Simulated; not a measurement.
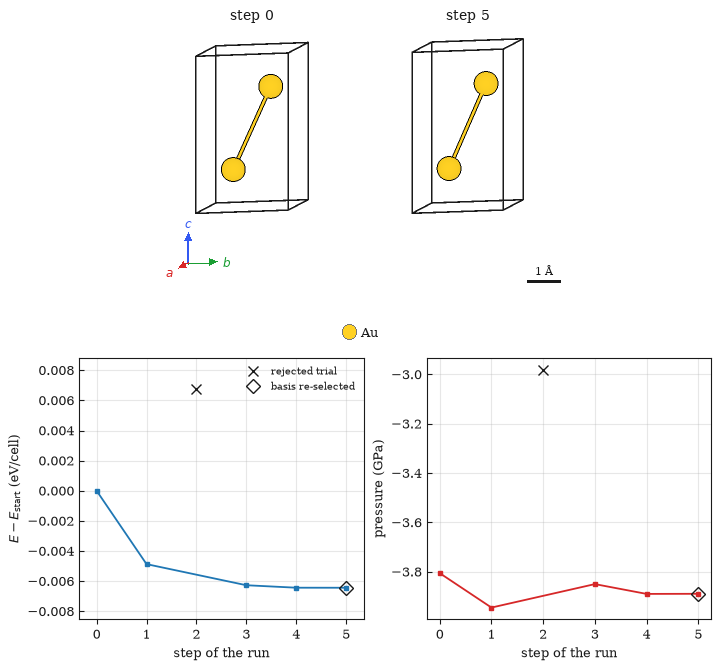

First and last geometry of a relaxation of crystalline Au (built on the hcp type), with the history of the run. The picture is a ball-and-stick view of the cell of the calculation, seen slightly off an axis.

These are results of DFT r2SCAN, scalar-relativistic, plane waves, PAW, not measurements.

Input file:
```yaml
crystal:
  lattice:
    - [2.9503065941, 0.0, 0.0]
    - [-1.475153297, 2.5550404595, 0.0]
    - [0.0, 0.0, 4.800074412]
  atoms:
    - { symbol: Au, position: [0.3333333333, 0.6666666667, 0.75] }
    - { symbol: Au, position: [0.6666666667, 0.3333333333, 0.25] }
basis:
  ecutwfc: 600
  ecutrho_ratio: 5
kpoints:
  mp_grid: { grid: [16, 16, 10] }
hamiltonian:
  xc: r2scan
scf:
  occupations: { method: gaussian, width: 0.05 }
output:
  forces: true
  stress: true
  eigenvalues: true
relax:
  f_tol: 0.02
  max_steps: 40
  cell: { stress_tol: 0.2, fix: [volume] }
```

Q: What do the curves and the structures tell?

A: It converged. Over 3 accepted moves (5 points after the start) the energy falls by 6.4 meV per cell of the calculation. All forces vanish by symmetry, so only the cell relaxes. The pressure goes from −3.81 to −3.89 GPa. The line search rejected the trial step at point 2 of the run. The SCF was repeated once at an unchanged geometry on a basis and grid sized afresh for the cell, which shifted the energy by less than 0.05 meV per cell of the calculation at most. No atom moves by more than 0.005 Å relative to the cell. The drawn cell changes at constant volume: a = b 2.950 → 2.915 Å (−1.2 %), c 4.800 → 4.916 Å (+2.4 %). Some distances before and after: Au1–Au2 2.943 → 2.979 Å, Au1–Au1 2.950 → 2.915 Å. The space group stays P6_3/mmc (No. 194). The run took about 2.2 core-minutes on a shared host.
